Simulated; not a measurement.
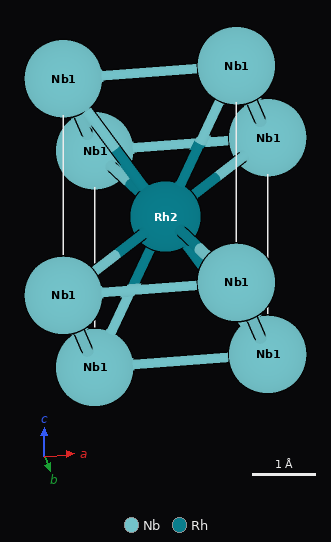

*The starting structure (ball-and-stick view of the cell of the calculation, seen at an oblique angle; atoms are numbered from 1 in the order of the input). An atom can appear more than once, as a periodic image.*

Near neighbours in the periodic cell (some may lie outside the picture): Nb has 4 Nb at 2.83 Å and 8 Rh at 2.77 Å; Rh has 8 Nb at 2.77 Å and 4 Rh at 2.83 Å.

Geometry relaxation, with input and output: NbRh

- system: NbRh (2 atoms in the cell)
- method: DFT, PBEsol, all-electron LAPW, scalar-relativistic, no spin polarisation

It belongs to a series of runs on one base structure; here: cell and atoms relaxed, LAPW. Figures and captions count atoms from 1; the log counts them from 0 in places.

**Output**
```
The last accepted step is kept in [file] (removed where the run ends without a failure and the disk answers)
LAPW: plane waves up to 8.638 Å⁻¹, error target 5.0e-4 eV per atom; small_component_spin mean_spin; Nb in spheres of 1.315 Å, 31 of its electrons in bands, Dirac shells []; Rh in spheres of 1.371 Å, 27 of its electrons in bands, Dirac shells [] (how accurate: hamiltonian.pseudopotentials.lapw.basis_error, Limitations)
Engine: dft, aarch64-unknown-linux-gnu
Pseudopotentials: kind: all_electron
Pseudopotential: Nb, LAPW, valence charge 31, lapw/all_electron/scalar/gaussian/Nb, Koelling and Harmon's equation, gaussian nucleus
Pseudopotential: Rh, LAPW, valence charge 27, lapw/all_electron/scalar/gaussian/Rh, Koelling and Harmon's equation, gaussian nucleus
Functional definition: PBEsol
  exchange = pbesol_x
  correlation = pbesol_c
Crystal: 2 atoms, lattice volume = 30.656 Å³
Basis set: ecut = 284.31082224619564 eV, 335 PW (Γ), exchange–correlation at level 2
Bands: 35, of which v1, the nominal top of the filled ones, is band 29 counted from 1 (28 counted from 0)
Symmetry: 16 space group operations
Space group: P4/mmm (ITA 123), of the structure as read, at distance tolerance 3.1e-5 Å
k-points: 216 of 2156
Non-local potential: Nb, projectors of the file, none
Non-local potential: Rh, projectors of the file, none
Initial density: superposition of atomic densities (chi_scale 0.1, normalization cell, long waves kept (reshape's long-wave potential 0.00 eV rms))
Initial wavefunctions: plane waves of lowest kinetic energy (no species holds an atomic orbital)
Functional: x = pbesol(κ = 0.804, μ = 0.12345679012345678), c = pbesol(β = 0.046)
iter 1 solved again at ethr=1.15e-3 eV; its pass at ethr=1.00e-1 eV (dr2=6.65e-1 eV) is discarded
SCF iter   1: F=—  HF=-234014.019186 eV  |F-HF|=—  |Δ(HF+E_count)|=         —  Δρ=5.11e-2  dr2=6.66e-1  ethr=1.15e-3  ⟨swp⟩=2.1  Hψ=46494  notcnv=0
preconditioner: auto → Kerker (q_TF=auto, 3.034 Å⁻¹)  [metal: Δε(μ)=0.013 eV  Ē_g=7.783 eV  σ=0.050 eV  W_gap=0.06  n_scr=14 (ndim 8)  ℏωp=25.1 eV  f_vac=0.000  D(μ)=1.57/eV (n_scr^D=14)]
SCF iter   2: F=—  HF=-234013.312115 eV  |F-HF|=—  |Δ(HF+E_count)|=   7.07e-1  Δρ=4.76e-2  dr2=1.47e0  ethr=1.15e-3  ⟨swp⟩=2.1  Hψ=23276  notcnv=0
SCF iter   3: F=—  HF=-234013.089646 eV  |F-HF|=—  |Δ(HF+E_count)|=   2.22e-1  Δρ=2.33e-2  dr2=1.99e-1  ethr=1.15e-3  ⟨swp⟩=2.0  Hψ=21066  notcnv=0
SCF iter   4: F=—  HF=-234012.945981 eV  |F-HF|=—  |Δ(HF+E_count)|=   1.44e-1  Δρ=1.34e-2  dr2=6.46e-2  ethr=3.44e-4  ⟨swp⟩=2.0  Hψ=21328  notcnv=0
iter 5 solved again at ethr=7.02e-6 eV; its pass at ethr=1.11e-4 eV (dr2=4.07e-3 eV) is discarded
SCF iter   5: F=—  HF=-234012.934519 eV  |F-HF|=—  |Δ(HF+E_count)|=         —  Δρ=3.76e-3  dr2=4.07e-3  ethr=7.02e-6  ⟨swp⟩=2.0  Hψ=37359  notcnv=0
the basis was enlarged: its passes take 1.1 MiB over the memory plan, 1 of 1 planned eigensolver slots
SCF iter   6: F=—  HF=-234012.933413 eV  |F-HF|=—  |Δ(HF+E_count)|=   1.11e-3  Δρ=1.12e-3  dr2=2.82e-4  ethr=7.02e-6  ⟨swp⟩=2.0  Hψ=22304  notcnv=0
SCF iter   7: F=—  HF=-234012.933343 eV  |F-HF|=—  |Δ(HF+E_count)|=   7.05e-5  Δρ=4.92e-4  dr2=1.60e-4  ethr=4.87e-7  ⟨swp⟩=2.0  Hψ=22304  notcnv=0
SCF iter   8: F=—  HF=-234012.933335 eV  |F-HF|=—  |Δ(HF+E_count)|=   8.16e-6  Δρ=2.98e-4  dr2=6.79e-5  ethr=2.76e-7  ⟨swp⟩=2.0  Hψ=22304  notcnv=0
SCF iter   9: F=—  HF=-234012.933318 eV  |F-HF|=—  |Δ(HF+E_count)|=   1.69e-5  Δρ=3.31e-5  dr2=6.52e-7  ethr=1.17e-7  ⟨swp⟩=2.0  Hψ=22304  notcnv=0
SCF iter  10: F=—  HF=-234012.933318 eV  |F-HF|=—  |Δ(HF+E_count)|=   1.17e-7  Δρ=1.71e-5  dr2=2.26e-7  ethr=1.12e-9  ⟨swp⟩=2.0  Hψ=22304  notcnv=0
SCF iter  11: F=-234012.933318 eV  HF=-234012.933318 eV  |F-HF|=2.39e-8  |Δ(HF+E_count)|=   4.48e-8  Δρ=4.21e-6  dr2=1.15e-8  ethr=3.89e-10  ⟨swp⟩=2.0  Hψ=22304  notcnv=0
SCF 1 converged in 11 iterations: F = -234012.933318 eV  dr2 = 1.15e-8
relax step   1: F+E_penalty+E_count = -234012.93331757 eV  Δ(F+E_penalty+E_count) = +0.000e0 eV  max|allowed force component| = 4.437e-31 eV/Å  Δτ_max = 0.0000 Å  P = +0.008 GPa  Ω = 30.656 Å³  (11 SCF iters, accepted)
Initial density: handed on by an earlier stage of this run
Initial wavefunctions: those handed on with the density
iter 1 solved again at ethr=2.94e-10 eV; its pass at ethr=1.00e-1 eV (dr2=1.71e-7 eV) is discarded
SCF iter   1: F=—  HF=-234012.933318 eV  |F-HF|=—  |Δ(HF+E_count)|=         —  Δρ=3.82e-6  dr2=1.01e-8  ethr=2.94e-10  ⟨swp⟩=6.2  Hψ=46831  notcnv=0
preconditioner: auto → Kerker (q_TF=auto, 3.034 Å⁻¹)  [metal: Δε(μ)=0.019 eV  Ē_g=7.458 eV  σ=0.050 eV  W_gap=0.09  n_scr=14 (ndim 8)  ℏωp=25.1 eV  f_vac=0.000  D(μ)=1.72/eV (n_scr^D=18)]
SCF iter   2: F=-234012.933318 eV  HF=-234012.933318 eV  |F-HF|=3.80e-8  |Δ(HF+E_count)|=   3.76e-8  Δρ=4.60e-6  dr2=1.17e-8  ethr=1.74e-11  ⟨swp⟩=2.0  Hψ=22304  notcnv=0
SCF 2 converged in 2 iterations: F = -234012.933318 eV  dr2 = 1.17e-8
relax step   2: F+E_penalty+E_count = -234012.93331756 eV  Δ(F+E_penalty+E_count) = +1.516e-8 eV  max|allowed force component| = 7.889e-31 eV/Å  Δτ_max = 0.0000 Å  P = +0.007 GPa  Ω = 30.656 Å³  stress off target by 9.37e-3 GPa  SCF on the basis re-selected at this cell (its energy is not comparable with the rows above)  (2 SCF iters)
```

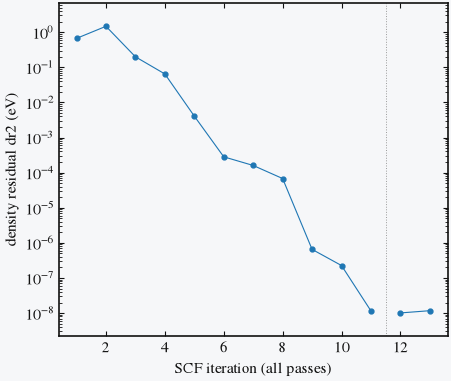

*Convergence of the self-consistent field: density residual dr2 against the SCF iteration. The dotted lines part the SCF passes of the relaxation: geometry steps, rejected trials and re-solves on a re-selected basis.*

The passes take 11 and 2 iterations.

```
basis re-selected at this cell: Δ(F+E_penalty+E_count) = +1.516e-8 eV, ΔP = -0.000 GPa vs the last step (what re-selecting the basis moved, after the strain that the cell walked since its last selection, with what the two solves' SCF thresholds leave and, on support functions, any second-order correction that the steps lacked; it is no measure of the basis error at this ecutwfc). This SCF's stress stands 9.37e-3 GPa from its target on what of the cell is left free (relax.cell.stress_tol is 5.00e-2 GPa) and its largest allowed force component is 7.89e-31 eV/Å (relax.f_tol is 5.00e-3 eV/Å): within both
SCF converged after 2 iterations
Free energy (F): -234012.933318 eV
Harris-Foulkes:  -234012.933318 eV  (|F-HF|=3.80e-8)
Internal energy: -234012.919073 eV  (E = F + TS)
E sigma→0 (E₀):  -234012.926195 eV
Entropy (-TS):   -0.014245 eV (-7.122 meV/atom)
Fermi energy:    22.842263 eV
--- Per-component energies (eV) ---
  E_band       = -7260.349905
  E_kinetic    = 243016.145248
  E_xc         = -6898.674704
  E_electrostatic = -470130.389617  (all electrons and nuclei)
  E_smearing   = -0.014245  (= −TS)
  E_closure    = 0.000000  (closes the sum)
  E_atoms      = -233993.032354  (free atoms, spherical and without spin; not in F)
  Σ components = -234012.933318   (vs F -234012.933318, Δ=0.00e0)
  Basis errors (estimates in eV, not in F): energy 1.1e-4 per atom: plane waves 9.0e-5 (4.9e-5 summed), levels above the bands 3.4e-94, relativity 1.9e-8, radial functions 1.8e-5, core shells 1.7e-7; eigenvalues (radial functions only) 6.6e-7; not estimated: angular momenta, meshes, grids; target (lapw.basis_error) 5.0e-4; muffin-tin radii Nb 1.315 Å, Rh 1.371 Å
--- Forces (eV/Å), atoms counted from 1 ---
  atom   1  Nb    -0.00000000    -0.00000000     0.00000000
  atom   2  Rh     0.00000000    -0.00000000     0.00000000
  max |Σ_I F_I| component: 1.58e-30 eV/Å
--- Stress (GPa, compression-positive) ---
        0.009366       0.000000       0.000000
        0.000000       0.009366       0.000000
        0.000000       0.000000       0.003594
  P = ⅓ Tr σ = 0.0074 GPa (0.074 kbar)
--- Band table (eV; the first three rows and the last of 216) ---
  k-point 0: bands = ["-411.7556", "-319.9026", "-319.8891", "-319.8891", "-273.8033", "-273.7740", "-273.7740", "-273.7602", "-273.7166", "-169.7646", "-169.7590", "-169.7540", "-169.7540", "-169.7348", "-55.5478", "-31.8907", "-23.5343", "-23.3160", "-23.3160", "-8.0019", "-7.4386", "-7.4386", "15.7152", "17.3069", "17.8135", "20.6072", "20.6072", "21.8330", "22.2287", "23.9962", "27.0641", "27.0641", "27.1667", "27.3315", "34.9423"]
  k-point 1: bands = ["-411.7556", "-319.9026", "-319.8891", "-319.8891", "-273.8033", "-273.7740", "-273.7740", "-273.7602", "-273.7166", "-169.7646", "-169.7590", "-169.7540", "-169.7540", "-169.7348", "-55.5478", "-31.8911", "-23.5332", "-23.3159", "-23.3159", "-8.0098", "-7.4392", "-7.4392", "15.8368", "17.3789", "17.8616", "20.6524", "20.6524", "21.7339", "22.2406", "23.8604", "26.8547", "26.8624", "26.8624", "27.3042", "35.2773"]
  k-point 2: bands = ["-411.7556", "-319.9026", "-319.8891", "-319.8891", "-273.8033", "-273.7740", "-273.7740", "-273.7602", "-273.7166", "-169.7646", "-169.7590", "-169.7540", "-169.7540", "-169.7348", "-55.5477", "-31.8922", "-23.5303", "-23.3156", "-23.3156", "-8.0310", "-7.4407", "-7.4407", "16.1898", "17.5826", "18.0017", "20.7818", "20.7818", "21.4608", "22.2731", "23.4549", "26.0941", "26.3591", "26.3591", "27.2309", "36.1789"]
  k-point 215: bands = ["-411.7556", "-319.9026", "-319.8891", "-319.8891", "-273.8033", "-273.7740", "-273.7740", "-273.7602", "-273.7166", "-169.7646", "-169.7590", "-169.7540", "-169.7540", "-169.7348", "-55.5075", "-31.6481", "-23.5293", "-23.5293", "-23.4858", "-8.3448", "-8.3448", "-7.8449", "18.6648", "19.1727", "19.5523", "19.5523", "21.0516", "21.0516", "21.6174", "23.4686", "25.5881", "29.0342", "31.5946", "32.9438", "32.9438"]
--- Relaxed structure (1 steps of the walk, 1 accepted, 1 SCFs on fresh bases) ---
  F+E_penalty+E_count = -234012.93331756 eV   max|allowed force component| = 7.889e-31 eV/Å   (the final SCF, on the basis selected at the relaxed cell)
  cell:  # Å, volume = 30.6557 Å³
    - [2.8277407396, 0.0, 0.0]
    - [0.0, 2.8277407396, 0.0]
    - [0.0, 0.0, 3.833820283]
  atoms:
    - { symbol: Nb, position: [0.0, 0.0, 0.0] }
    - { symbol: Rh, position: [0.5, 0.5, 0.49999999999999994] }
```

**Trajectory as extended XYZ (Å, eV, eV/Å), 2 frames, from step=1 to step=2**
```
2
Lattice="2.8277 0.0000 0.0000 0.0000 2.8277 0.0000 0.0000 0.0000 3.8338" Properties=species:S:1:pos:R:3:forces:R:3 step=1 energy=-234012.93332 pressure_GPa=0.01
Nb    0.0000    0.0000    0.0000    0.0000   0.0000   0.0000
Rh    1.4139    1.4139    1.9169    0.0000   0.0000   0.0000
2
Lattice="2.8277 0.0000 0.0000 0.0000 2.8277 0.0000 0.0000 0.0000 3.8338" Properties=species:S:1:pos:R:3:forces:R:3 step=2 energy=-234012.93332 pressure_GPa=0.01
Nb    0.0000    0.0000    0.0000    0.0000   0.0000   0.0000
Rh    1.4139    1.4139    1.9169    0.0000   0.0000   0.0000
```

The run was set up as follows.

**Input file**
```yaml
crystal:
  lattice:
    - [2.8277407396, 0.0, 0.0]
    - [0.0, 2.8277407396, 0.0]
    - [0.0, 0.0, 3.833820283]
  atoms:
    - { symbol: Nb, position: [0.0, 0.0, 0.0] }
    - { symbol: Rh, position: [0.5, 0.5, 0.5] }
kpoints:
  mp_grid: { grid: [14, 14, 11] }
scf:
  occupations: { method: fermi_dirac, width: 0.05 }
hamiltonian:
  xc: pbesol
  pseudopotentials: { kind: all_electron, lapw: { basis_error: 0.0005 } }
output:
  forces: true
  stress: true
  eigenvalues: true
relax:
  f_tol: 0.005
  max_steps: 12
  cell: {}
```

Launch command:
```bash
dft run input.yaml --threads 1 --pin off --max-ram 2048MiB --backend cpu --events-out ev --progress --plain --runs-dir out
```

**Results in brief**

```csv
quantity,value
outcome,converged
space group (tolerance 0.01 Å),P4/mmm (123)
electrons in bands (core shells apart),58
free energy,−234012.9333 eV
Fermi energy,22.842 eV
pressure,0.01 GPa
final volume,30.66 Å³
largest force (length of the vector) at the end,under 0.001 eV/Å
final cell,"a = 2.828 Å, b = 2.828 Å, c = 3.834 Å, α = 90.00°, β = 90.00°, γ = 90.00°"
hardware,"1 thread of Arm Neoverse N1, 98 GiB of memory available, shared host"
wall time,3.2 min
peak memory,0.9 GiB
```
